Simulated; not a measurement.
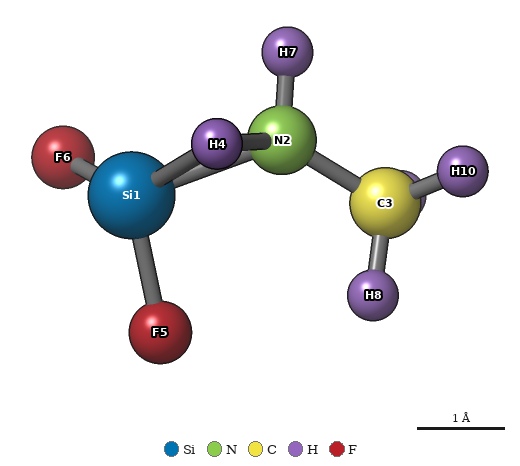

CH5F2NSi, before the saddle-point search. Style: ball-and-stick. Shown at a tilt.

The reaction that was planned forms N2–H4 and breaks Si1–N2, Si1–H4 (atoms numbered from 1 in input order).

Level of theory: RKS PBE0-D4/def2-TZVP.

Input
```yaml
crystal:
  periodic: [false, false, false]
  atoms:
    - {symbol: Si, position_ang: [-1.071812, 0.779766, 1.063702]}
    - {symbol: N, position_ang: [0.364531, -0.201606, 0.435754]}
    - {symbol: C, position_ang: [0.624116, -0.624628, -0.930774]}
    - {symbol: H, position_ang: [-0.564801, -0.714774, 1.410400]}
    - {symbol: F, position_ang: [-1.972229, 0.749093, -0.299932]}
    - {symbol: F, position_ang: [-0.618120, 2.341461, 1.190649]}
    - {symbol: H, position_ang: [1.197979, -0.139627, 1.023363]}
    - {symbol: H, position_ang: [-0.336602, -0.730579, -1.453519]}
    - {symbol: H, position_ang: [1.218492, 0.126851, -1.477379]}
    - {symbol: H, position_ang: [1.158345, -1.585958, -0.962161]}
basis:
  gaussian: {orbitals: def2-TZVP}
hamiltonian: {xc: pbe0, dispersion: d4}
saddle:
  f_tol: 0.01
  max_steps: 50
  order_check: false
  mode_guess:
    - [-0.3435, 0.2069, 0.2380]
    - [-0.1641, -0.1672, 0.2146]
    - [-0.0658, -0.0578, 0.0726]
    - [0.5564, -0.1222, -0.5353]
    - [0.0522, 0.0239, -0.0729]
    - [0.0824, 0.0996, -0.0944]
    - [-0.0357, 0.0351, 0.0307]
    - [-0.0238, -0.0057, 0.0109]
    - [-0.0492, 0.0029, 0.1276]
    - [-0.0090, -0.0155, 0.0082]
```

**Predict the outcome.**

The search converged after 11 steps with a largest force component of 0.00066 eV/Å and a curvature of −15.90 eV/Å² along the mode that it followed. The atom that moves furthest after the best rigid fit is F5 (0.046 Å). By element the largest moves are F 0.046 Å, H 0.035 Å, N 0.024 Å, Si 0.009 Å, C 0.007 Å. Some distances before and after: N2–H4 1.441 → 1.412 Å, Si1–F5 1.634 → 1.609 Å, Si1–N2 1.849 → 1.832 Å, C3–H10 1.100 → 1.091 Å.

The structure at the end:

```xyz
10

Si   -1.0699    0.7853    1.0573
N     0.3415   -0.1996    0.4302
C     0.6273   -0.6294   -0.9356
H    -0.5544   -0.7174    1.3912
F    -1.9864    0.7755   -0.2647
F    -0.6001    2.3155    1.1886
H     1.1718   -0.1225    1.0110
H    -0.3165   -0.7562   -1.4656
H     1.2148    0.1237   -1.4684
H     1.1718   -1.5748   -0.9439
```

Cost: the run behind this (10 atoms in its input) took 55 s of wall time on 4 threads (processor not recorded). The program was a development build.
